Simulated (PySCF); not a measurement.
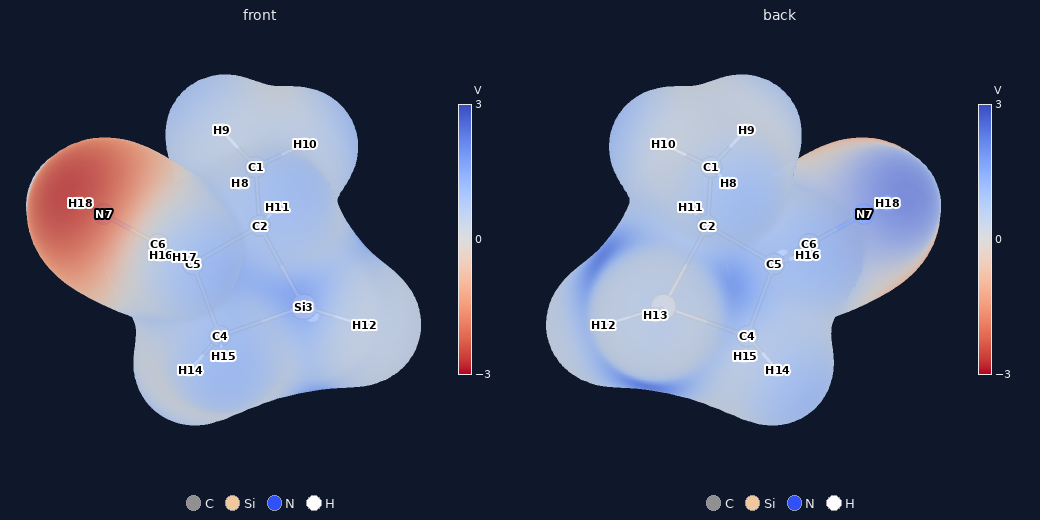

*C5H11NSi. The electrostatic potential painted on the density surface at 0.004 e/bohr³, seen from the front and from behind; red is negative and blue positive.*

Geometry: GFN2-xTB.

Method: PBE0/pcSseg-1, SCF density, gas phase, non-relativistic in PySCF 2.14.0.

```xyz
18

C    -0.8532    1.7721    0.1866
C    -0.6303    0.5132   -0.6330
Si   -1.7375   -1.0358   -0.3830
C     0.0411   -1.7310   -0.3194
C     0.6313   -0.3043   -0.2321
C     1.7820   -0.0500   -1.1426
N     2.8766    0.5096   -0.8882
H    -0.9429    1.5342    1.2449
H    -0.0229    2.4675    0.0623
H    -1.7666    2.2732   -0.1273
H    -0.5581    0.7956   -1.6874
H    -2.5952   -1.4413   -1.4942
H    -2.4527   -1.0620    0.8921
H     0.3315   -2.3722    0.5092
H     0.3509   -2.2285   -1.2375
H     0.9132   -0.0668    0.7980
H     1.6375   -0.3703   -2.1732
H     2.9865    0.8030    0.0835
```

Question: Where is the surface potential most negative and most positive?

Answer: The most negative region (about −2.4 V) lies over N7, the most positive (about +2.0 V) over Si3. N7 is a likely acceptor of a hydrogen bond.

Question: What dipole moment does the calculation give?

Answer: Its dipole moment is 2.50 D.

The PBE0/pcSseg-1 NMR shielding run behind this (18 atoms in its input) needed 1.9 min of wall time on one thread of Intel Xeon at 2.5 GHz, with a peak memory of 0.88 GiB. The host was shared, so the time is rough.
